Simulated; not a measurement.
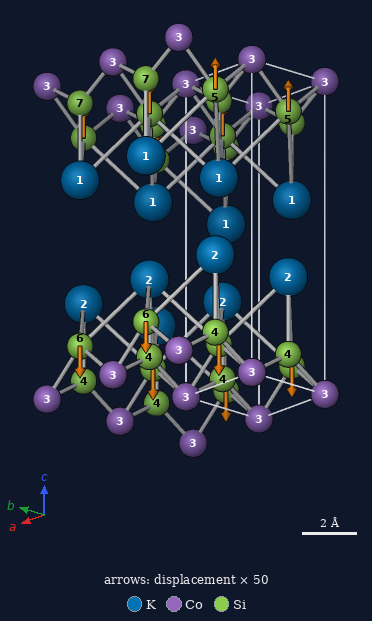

This is a relaxation of crystalline K$_{2}$CoSi$_{4}$ (a generated structure, set up in P-4m2). The starting structure is drawn; orange arrows show the displacements (the part carried along by the change of the cell is left out), 50 times their true length.

The picture is a ball-and-stick view of the cell of the calculation, repeated 2 × 2 × 1 with one cell outlined, seen from a free direction.

The calculation used DFT PBE+D3(BJ), scalar-relativistic, plane waves, PAW.

Input file:
```yaml
crystal:
  lattice:
    - [3.6965145769, 0.0, 0.0]
    - [0.0, 3.6965145769, 0.0]
    - [0.0, 0.0, 12.4834301502]
  atoms:
    - { symbol: K, position: [0.5, 0.0, 0.6605135527] }
    - { symbol: K, position: [0.0, 0.5, 0.3394864473] }
    - { symbol: Co, position: [0.0, 0.0, 0.0] }
    - { symbol: Si, position: [0.0, 0.5, 0.0929096645] }
    - { symbol: Si, position: [0.0, 0.5, 0.869848607] }
    - { symbol: Si, position: [0.5, 0.0, 0.130151393] }
    - { symbol: Si, position: [0.5, 0.0, 0.9070903355] }
basis:
  ecutwfc: 420
kpoints:
  mp_grid: { grid: [10, 10, 4] }
hamiltonian:
  xc: pbe
  dispersion: d3bj
scf:
  occupations: { method: gaussian, width: 0.1 }
output:
  forces: true
  stress: true
  eigenvalues: true
  write_density: true
  write_potential: true
  elf: true
  volumetric_format: npy
relax:
  adjacent_minimum: "off"
  f_tol: 0.01
  max_steps: 80
  cell: { stress_tol: 0.05 }
```

Launched with:
```bash
dft run input.yaml --threads 1 --pin off --max-ram 2560MiB --backend cpu --events-out ev --progress --plain --runs-dir out
```

### What happened in the run?

The largest moves relative to the cell, 0.026 Å, are those of Si5 and Si6. Si6 goes along −c. Largest moves by element: Si 0.026 Å, K 0.004 Å. Co stays in place. The drawn cell changes as follows: a = b 3.697 → 3.696 Å (0.0 %), c 12.483 → 12.530 Å (+0.4 %); the volume changes by +0.3 %. Among the contacts that change: K1–Si5 3.696 → 3.724 Å, Co3–Si5 2.461 → 2.447 Å, K1–Si7 3.078 → 3.089 Å, Co3–Si4 2.182 → 2.186 Å. The space group stays P-4m2 (No. 115). After 3 accepted moves (4 points after the start) the energy has fallen by 0.4 meV per atom. Largest force component: 0.1 eV/Å at the start, 0.0063 eV/Å at the end. The pressure goes from −0.02 to 0.01 GPa. At 1 point the geometry stayed and the basis and grid were re-selected for the new cell (energy shift of less than 0.05 meV per atom at most each time). Cost: 5.7 min on 1 thread of Intel(R) Xeon(R) Processor @ 2.50GHz (Skylake/Cascade Lake), on a shared host, peak memory 0.6 GiB.

Limits of the set-up: an element that often carries a moment was run without spin polarisation.
